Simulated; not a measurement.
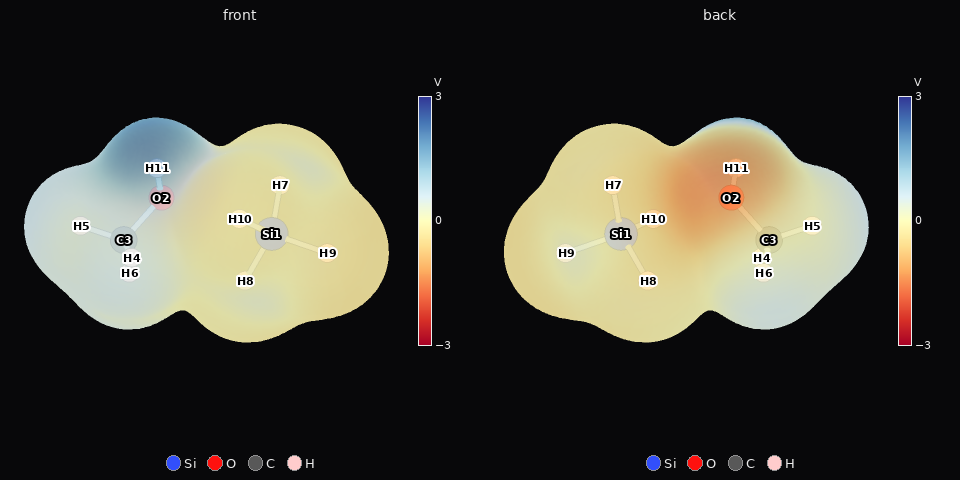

The picture shows: SiH₄···CH₄O. The electrostatic potential painted on the density surface at 0.001 e/bohr³, seen from the front and from behind; red is negative and blue positive.

Method: RKS PBE0-D4/6-31G*.

```yaml
atoms:
  - { symbol: Si, position_ang: [0.0197, -0.3974, -0.5066] }
  - { symbol: O, position_ang: [0.3018, -0.0520, 2.3841] }
  - { symbol: C, position_ang: [-0.9621, -0.2748, 2.9725] }
  - { symbol: H, position_ang: [-1.4794, -1.1449, 2.5409] }
  - { symbol: H, position_ang: [-0.8939, -0.4052, 4.0623] }
  - { symbol: H, position_ang: [-1.5647, 0.6142, 2.7691] }
  - { symbol: H, position_ang: [1.3359, 0.2557, -0.2904] }
  - { symbol: H, position_ang: [-1.1070, 0.4532, -0.0429] }
  - { symbol: H, position_ang: [-0.1499, -0.6170, -1.9754] }
  - { symbol: H, position_ang: [-0.0271, -1.7381, 0.1419] }
  - { symbol: H, position_ang: [0.8518, -0.8257, 2.5609] }
```

**Describe the electrostatic potential map.**

The most negative region (about −1.4 V) lies over O2, the most positive (about +2.0 V) over H11. O2 is a likely acceptor of a hydrogen bond.

The PBE0-D4/6-31G* relaxation behind this (11 atoms in its input) took 46 s of wall time on one thread of Arm Neoverse V2, with a peak memory of 0.14 GiB. Command: `dft run input.yaml --threads 1 --pin off --max-ram 2048MiB --backend cpu --events-out ev --progress --plain --runs-dir out`. The host was shared, and the program was a development build.
